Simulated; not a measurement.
## Si2H8Se: geometry relaxation (part 1 of 2)

The run: geometry relaxation of Si2H8Se. Method and program: RKS PBE0/def2-SVP.

It belongs to a series of runs on one base structure; here: end point B relaxed.

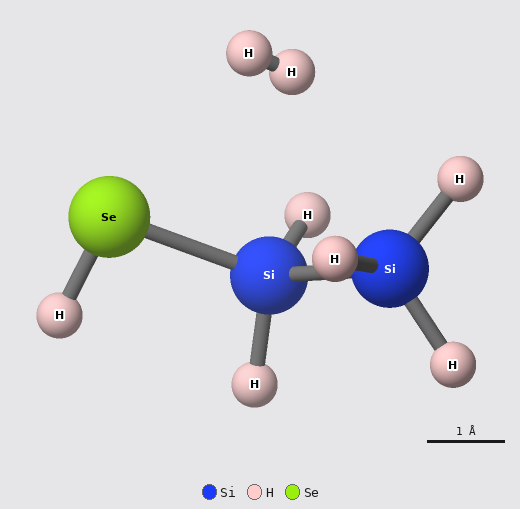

Fig. 1: The structure as given in the input (ball-and-stick view, seen at a tilt). Bond lengths as drawn: H–H 0.70 Å, H–Se 1.47 Å, H–Si 1.49 to 1.50 Å, Se–Si 2.31 Å and Si–Si 2.36 Å.

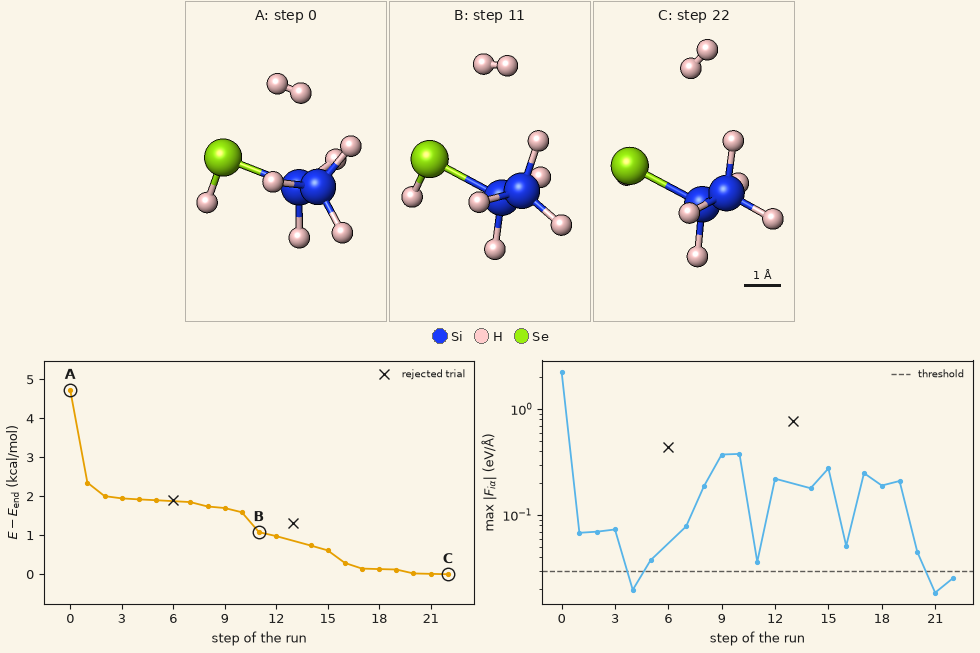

Fig. 2: Frames of the relaxation (ball-and-stick view, seen at a tilt) above the curves, on which the letters mark them (the first geometry is step 0 here and step 1 in the log).

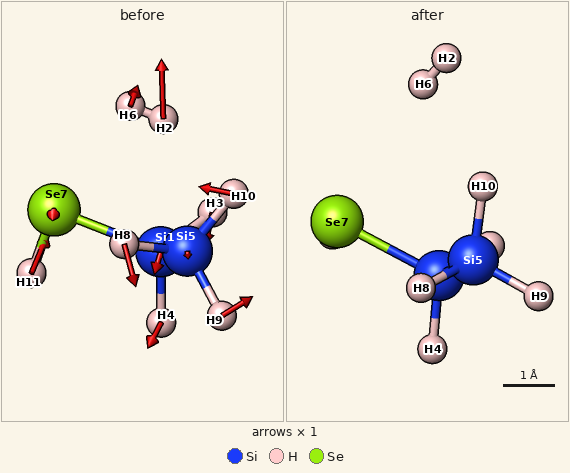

Fig. 3: Before (left) and after (right) the relaxation, at one scale (ball-and-stick view, seen at a tilt). The red arrows give the displacements, at true length. The energy falls by 4.73 kcal/mol in 22 geometry steps. The largest force component goes from 2.3 to 0.025 eV/Å. The line search rejected the trial steps at points 6, 13 (counted from 0) and went back. The largest move after the best rigid fit is that of H2, 1.21 Å. Largest moves by element: H 1.21 Å, Si 0.50 Å, Se 0.37 Å. Among the contacts that change: H2–H6 0.703 → 0.762 Å, Si1–Se7 2.308 → 2.294 Å, Si1–Si5 2.358 → 2.347 Å. Among the angles that change: Si5–Si1–Se7 112.0° → 106.6°, H4–Si1–Se7 106.3° → 110.9°. (Atoms are counted from 1 in the order of the input.)

These pictures come from the run below.

## Input file
```yaml
crystal:
  periodic: [false, false, false]
  atoms:
    - { symbol: Si, position_ang: [-0.711673, 0.002987, -0.704209] }
    - { symbol: H, position_ang: [1.969887, 0.489023, -0.725659] }
    - { symbol: H, position_ang: [-0.068328, -0.42746, -1.984418] }
    - { symbol: H, position_ang: [-2.181756, -0.245588, -0.816545] }
    - { symbol: Si, position_ang: [0.170679, -1.232478, 1.100286] }
    - { symbol: H, position_ang: [2.109677, 1.1333, -0.481066] }
    - { symbol: Se, position_ang: [-0.458959, 2.276953, -0.402575] }
    - { symbol: H, position_ang: [0.349666, -0.341166, 2.285467] }
    - { symbol: H, position_ang: [-0.76368, -2.34408, 1.460558] }
    - { symbol: H, position_ang: [1.492417, -1.8287, 0.733779] }
    - { symbol: H, position_ang: [-1.90793, 2.517508, -0.465617] }
basis:
  gaussian: { orbitals: def2-SVP }
hamiltonian:
  xc: pbe0
relax:
  f_tol: 0.03
  max_steps: 50
```

Run as:
```bash
dft run input.yaml --threads 2 --pin off --max-ram 3072MiB --backend cpu --events-out ev --progress --plain --runs-dir out
```

## Log
```
The last accepted step is kept in [file] (removed where the run ends without a failure and the disk answers)
Engine: dft, x86_64-unknown-linux-gnu
Functional definition: PBE0
  parameter a = 0.25
  parameter kappa = 0.804
  parameter beta = 0.06672455060314922
  exchange = (1 - a)*pbe_x(kappa = kappa, mu = beta*pi^2/3) + a*exact_x
  correlation = pbe_c(beta = beta)
1119 factors; integrals over basis functions are off by at most 2.7e-4 eV
mean field evaluation 1: about -81206.7296 eV, gradient 9.9e0 eV
mean field evaluation 2: about -81207.0302 eV, gradient 3.0e0 eV
mean field evaluation 4: about -81207.0637 eV, gradient 3.4e-1 eV
mean field evaluation 8: about -81207.0662 eV, gradient 3.2e-3 eV
mean field -81207.06623386 eV, -2984.3046399679 hartree, gradient 3.1e-5 eV, S^2 0.000000; 0 other end points of the search recorded, 0 dependent functions left out
the calculation of the forces begins
reference -81207.06626146 eV, -2984.3046409820 hartree; 35, 35 occupied and 73, 73 virtual orbitals, 1119 factors
relax step   1: F+E_penalty+E_count = -81207.06623386 eV  Δ(F+E_penalty+E_count) = +0.000e0 eV  max|allowed force component| = 2.260e0 eV/Å  Δτ_max = 0.0000 Å  (22 SCF iters, accepted)
these checks for a lower state are left out or cut short: starts, cluster_reference, orbital_swaps, neighbouring_geometries, increment
1119 factors; integrals over basis functions are off by at most 2.9e-4 eV
mean field evaluation 16: about -81207.1693 eV, gradient 4.4e-2 eV
mean field -81207.16933071 eV, -2984.3084287073 hartree, gradient 2.6e-5 eV, S^2 0.000000; 0 other end points of the search recorded, 0 dependent functions left out
[... from here on the field's lines of each further geometry are left out, up to the last ...]
relax step   2: F+E_penalty+E_count = -81207.16933071 eV  Δ(F+E_penalty+E_count) = -1.031e-1 eV  max|allowed force component| = 6.805e-2 eV/Å  Δτ_max = 0.1950 Å  (23 SCF iters, accepted)
relax step   3: F+E_penalty+E_count = -81207.18435763 eV  Δ(F+E_penalty+E_count) = -1.503e-2 eV  max|allowed force component| = 6.974e-2 eV/Å  Δτ_max = 0.1948 Å  (22 SCF iters, accepted)
relax step   4: F+E_penalty+E_count = -81207.18689143 eV  Δ(F+E_penalty+E_count) = -2.534e-3 eV  max|allowed force component| = 7.317e-2 eV/Å  Δτ_max = 0.0975 Å  (23 SCF iters, accepted)
relax step   5: F+E_penalty+E_count = -81207.18802638 eV  Δ(F+E_penalty+E_count) = -1.135e-3 eV  max|allowed force component| = 1.969e-2 eV/Å  Δτ_max = 0.0744 Å  (23 SCF iters, accepted)
relax step   6: F+E_penalty+E_count = -81207.18894743 eV  Δ(F+E_penalty+E_count) = -9.210e-4 eV  max|allowed force component| = 3.746e-2 eV/Å  Δτ_max = 0.0619 Å  (23 SCF iters, accepted)
relax step   7: F+E_penalty+E_count = -81207.18852733 eV  Δ(F+E_penalty+E_count) = +4.201e-4 eV  max|allowed force component| = 4.412e-1 eV/Å  Δτ_max = 0.1335 Å  (23 SCF iters, rejected (line search))
relax step   8: F+E_penalty+E_count = -81207.19103328 eV  Δ(F+E_penalty+E_count) = -2.086e-3 eV  max|allowed force component| = 7.817e-2 eV/Å  Δτ_max = 0.0667 Å  (22 SCF iters, accepted)
relax step   9: F+E_penalty+E_count = -81207.19591840 eV  Δ(F+E_penalty+E_count) = -4.885e-3 eV  max|allowed force component| = 1.869e-1 eV/Å  Δτ_max = 0.0975 Å  (22 SCF iters, accepted)
relax step  10: F+E_penalty+E_count = -81207.19763982 eV  Δ(F+E_penalty+E_count) = -1.721e-3 eV  max|allowed force component| = 3.727e-1 eV/Å  Δτ_max = 0.0910 Å  (22 SCF iters, accepted)
relax step  11: F+E_penalty+E_count = -81207.20235872 eV  Δ(F+E_penalty+E_count) = -4.719e-3 eV  max|allowed force component| = 3.776e-1 eV/Å  Δτ_max = 0.0539 Å  (23 SCF iters, accepted)
relax step  12: F+E_penalty+E_count = -81207.22452947 eV  Δ(F+E_penalty+E_count) = -2.217e-2 eV  max|allowed force component| = 3.624e-2 eV/Å  Δτ_max = 0.2000 Å  (25 SCF iters, accepted)
relax step  13: F+E_penalty+E_count = -81207.22889762 eV  Δ(F+E_penalty+E_count) = -4.368e-3 eV  max|allowed force component| = 2.205e-1 eV/Å  Δτ_max = 0.0780 Å  (22 SCF iters, accepted)
relax step  14: F+E_penalty+E_count = -81207.21428828 eV  Δ(F+E_penalty+E_count) = +1.461e-2 eV  max|allowed force component| = 7.726e-1 eV/Å  Δτ_max = 0.1944 Å  (26 SCF iters, rejected (line search))
relax step  15: F+E_penalty+E_count = -81207.23932622 eV  Δ(F+E_penalty+E_count) = -1.043e-2 eV  max|allowed force component| = 1.792e-1 eV/Å  Δτ_max = 0.0972 Å  (25 SCF iters, accepted)
relax step  16: F+E_penalty+E_count = -81207.24475696 eV  Δ(F+E_penalty+E_count) = -5.431e-3 eV  max|allowed force component| = 2.756e-1 eV/Å  Δτ_max = 0.0978 Å  (25 SCF iters, accepted)
relax step  17: F+E_penalty+E_count = -81207.25876044 eV  Δ(F+E_penalty+E_count) = -1.400e-2 eV  max|allowed force component| = 5.118e-2 eV/Å  Δτ_max = 0.1500 Å  (26 SCF iters, accepted)
relax step  18: F+E_penalty+E_count = -81207.26505115 eV  Δ(F+E_penalty+E_count) = -6.291e-3 eV  max|allowed force component| = 2.490e-1 eV/Å  Δτ_max = 0.1647 Å  (26 SCF iters, accepted)
relax step  19: F+E_penalty+E_count = -81207.26561533 eV  Δ(F+E_penalty+E_count) = -5.642e-4 eV  max|allowed force component| = 1.900e-1 eV/Å  Δτ_max = 0.1067 Å  (25 SCF iters, accepted)
relax step  20: F+E_penalty+E_count = -81207.26607954 eV  Δ(F+E_penalty+E_count) = -4.642e-4 eV  max|allowed force component| = 2.097e-1 eV/Å  Δτ_max = 0.0753 Å  (23 SCF iters, accepted)
relax step  21: F+E_penalty+E_count = -81207.27046549 eV  Δ(F+E_penalty+E_count) = -4.386e-3 eV  max|allowed force component| = 4.476e-2 eV/Å  Δτ_max = 0.0348 Å  (24 SCF iters, accepted)
relax step  22: F+E_penalty+E_count = -81207.27091415 eV  Δ(F+E_penalty+E_count) = -4.487e-4 eV  max|allowed force component| = 1.854e-2 eV/Å  Δτ_max = 0.0366 Å  (24 SCF iters, accepted)
the calculation of the forces begins
reference -81207.27137371 eV, -2984.3121787182 hartree; 35, 35 occupied and 73, 73 virtual orbitals, 1119 factors
relax step  23: F+E_penalty+E_count = -81207.27134428 eV  Δ(F+E_penalty+E_count) = -4.301e-4 eV  max|allowed force component| = 2.538e-2 eV/Å  Δτ_max = 0.0497 Å  (23 SCF iters, accepted)
1119 factors; integrals over basis functions are off by at most 4.9e-4 eV
mean field -81207.27134428 eV, -2984.3121776367 hartree, gradient 2.8e-5 eV, S^2 0.000000; 1 other end points of the search recorded, 0 dependent functions left out
the calculation of the forces begins
reference -81207.27137371 eV, -2984.3121787182 hartree; 35, 35 occupied and 73, 73 virtual orbitals, 1119 factors
Total energy: -81207.27137371 eV, -2984.3121787182 hartree
Atom 0 at    -1.132315    -0.043159    -0.448484 Å, force     0.017921    -0.004325    -0.024277 eV/Å
Atom 1 at     3.121881     0.833797    -0.897224 Å, force     0.018338    -0.005984    -0.009371 eV/Å
Atom 2 at    -0.717678    -0.459808    -1.823608 Å, force    -0.002897    -0.001914    -0.006851 eV/Å
Atom 3 at    -2.610493    -0.239918    -0.331967 Å, force     0.003456    -0.009653     0.007242 eV/Å
Atom 4 at     0.007458    -1.313228     1.162488 Å, force    -0.022315     0.000285     0.014007 eV/Å
Atom 5 at     2.455860     1.201737    -0.861420 Å, force    -0.016037     0.004973     0.003059 eV/Å
Atom 6 at    -0.567261     2.148406    -0.073029 Å, force     0.000895     0.025384     0.013945 eV/Å
Atom 7 at    -0.384585    -0.860077     2.531596 Å, force     0.003179    -0.004092     0.002514 eV/Å
Atom 8 at    -0.358883    -2.753861     0.999610 Å, force     0.000771    -0.000073     0.002761 eV/Å
Atom 9 at     1.483211    -1.157606     0.993857 Å, force    -0.004360     0.004234    -0.005504 eV/Å
Atom 10 at    -1.297196     2.644015    -1.251819 Å, force     0.001050    -0.008835     0.002475 eV/Å
Dipole moment:    -0.119612    -0.116293    -0.111486 e Å
```

## Trajectory as extended XYZ (Å, eV, eV/Å), 23 frames, from step=1 to step=23
```
11
Properties=species:S:1:pos:R:3:forces:R:3 step=1 energy=-81207.06623
Si   -0.7117    0.0030   -0.7042   -0.1534   0.0301   0.0038
H     1.9699    0.4890   -0.7257   -0.3331  -2.2601  -0.8740
H    -0.0683   -0.4275   -1.9844   -0.0060   0.0071   0.0041
H    -2.1818   -0.2456   -0.8165    0.0016  -0.0002  -0.0007
Si    0.1707   -1.2325    1.1003   -0.0008   0.0001   0.0076
H     2.1097    1.1333   -0.4811    0.5775   2.2564   0.8646
Se   -0.4590    2.2770   -0.4026   -0.0755  -0.0301  -0.0163
H     0.3497   -0.3412    2.2855   -0.0042  -0.0018   0.0057
H    -0.7637   -2.3441    1.4606   -0.0029  -0.0038  -0.0034
H     1.4924   -1.8287    0.7338    0.0037   0.0025   0.0019
H    -1.9079    2.5175   -0.4656   -0.0068  -0.0002   0.0068
11
Properties=species:S:1:pos:R:3:forces:R:3 step=2 energy=-81207.16933
Si   -0.7649   -0.0003   -0.6977    0.0234   0.0009  -0.0088
H     2.1601    0.4639   -0.7600    0.0681   0.0133  -0.0012
H    -0.1088   -0.4244   -1.9742   -0.0326   0.0069  -0.0030
H    -2.2319   -0.2544   -0.8144   -0.0125  -0.0204   0.0154
Si    0.1547   -1.2286    1.0979   -0.0306   0.0102   0.0104
H     2.2240    1.1629   -0.4645    0.0397  -0.0070  -0.0016
Se   -0.5148    2.2723   -0.4018    0.0033  -0.0013  -0.0005
H     0.3372   -0.3404    2.2851   -0.0151  -0.0001   0.0033
H    -0.7727   -2.3455    1.4591   -0.0006  -0.0131   0.0120
H     1.4794   -1.8203    0.7317   -0.0175   0.0187  -0.0276
H    -1.9623    2.5152   -0.4611   -0.0257  -0.0082   0.0014
11
Properties=species:S:1:pos:R:3:forces:R:3 step=3 energy=-81207.18436
Si   -0.8019   -0.0096   -0.6926    0.0035  -0.0103   0.0036
H     2.3484    0.5023   -0.7924    0.0204  -0.0686  -0.0291
H    -0.1562   -0.4308   -1.9751   -0.0148   0.0038   0.0070
H    -2.2684   -0.2737   -0.7978   -0.0127  -0.0021   0.0052
Si    0.1192   -1.2325    1.1042    0.0138   0.0109  -0.0128
H     2.3714    1.1967   -0.4863    0.0119   0.0697   0.0305
Se   -0.5561    2.2628   -0.3941    0.0127   0.0010  -0.0010
H     0.3033   -0.3440    2.2910   -0.0147  -0.0015   0.0002
H    -0.7983   -2.3559    1.4711   -0.0016  -0.0070   0.0007
H     1.4442   -1.8134    0.7226   -0.0100   0.0108  -0.0028
H    -2.0055    2.4985   -0.4505   -0.0084  -0.0069  -0.0015
11
Properties=species:S:1:pos:R:3:forces:R:3 step=4 energy=-81207.18689
Si   -0.8224   -0.0135   -0.6896    0.0094  -0.0124  -0.0009
H     2.4449    0.5121   -0.8019    0.0067   0.0732   0.0363
H    -0.1828   -0.4337   -1.9749   -0.0105  -0.0028   0.0025
H    -2.2894   -0.2796   -0.7880   -0.0063   0.0069   0.0060
Si    0.1066   -1.2317    1.1041    0.0092  -0.0006  -0.0100
H     2.4227    1.2096   -0.4916    0.0065  -0.0727  -0.0337
Se   -0.5712    2.2580   -0.3913   -0.0047  -0.0017  -0.0029
H     0.2862   -0.3433    2.2915   -0.0096  -0.0014  -0.0002
H    -0.8055   -2.3597    1.4717    0.0032  -0.0072  -0.0012
H     1.4329   -1.8055    0.7173   -0.0043   0.0099   0.0043
H    -2.0218    2.4877   -0.4473    0.0004   0.0089  -0.0004
11
Properties=species:S:1:pos:R:3:forces:R:3 step=5 energy=-81207.18803
Si   -0.8404   -0.0179   -0.6869   -0.0108   0.0013  -0.0052
H     2.5187    0.5186   -0.7947    0.0011   0.0197   0.0130
H    -0.2096   -0.4416   -1.9750   -0.0068   0.0006  -0.0049
H    -2.3094   -0.2786   -0.7771    0.0033  -0.0035   0.0090
Si    0.0981   -1.2336    1.1022   -0.0006  -0.0009   0.0055
H     2.4798    1.2225   -0.5054   -0.0005  -0.0197  -0.0101
Se   -0.5890    2.2543   -0.3913    0.0101  -0.0008  -0.0011
H     0.2699   -0.3448    2.2904   -0.0068  -0.0023   0.0023
H    -0.8070   -2.3677    1.4688    0.0056  -0.0063  -0.0045
H     1.4282   -1.7983    0.7162    0.0004   0.0111  -0.0006
H    -2.0393    2.4873   -0.4472    0.0050   0.0008  -0.0034
11
Properties=species:S:1:pos:R:3:forces:R:3 step=6 energy=-81207.18895
Si   -0.8561   -0.0207   -0.6862   -0.0196  -0.0002   0.0077
H     2.5769    0.5169   -0.7740   -0.0045   0.0375   0.0186
H    -0.2416   -0.4456   -1.9817   -0.0024  -0.0089   0.0018
H    -2.3261   -0.2833   -0.7569    0.0042   0.0128   0.0009
Si    0.0903   -1.2329    1.1006    0.0108  -0.0060  -0.0058
H     2.5167    1.2341   -0.5219   -0.0007  -0.0371  -0.0164
Se   -0.5932    2.2510   -0.3942    0.0015  -0.0108  -0.0010
H     0.2487   -0.3481    2.2937   -0.0082  -0.0017  -0.0001
H    -0.8007   -2.3808    1.4601    0.0080  -0.0011  -0.0094
H     1.4278   -1.7777    0.7121    0.0062   0.0061   0.0080
H    -2.0428    2.4874   -0.4516    0.0047   0.0093  -0.0042
```

The PBE0/def2-SVP relaxation behind this (11 atoms in its input) took 45 s of wall time on 2 threads of AMD EPYC 9R14 (Zen 4), with a peak memory of 0.28 GiB. The host was shared with other jobs. The program was a development build.
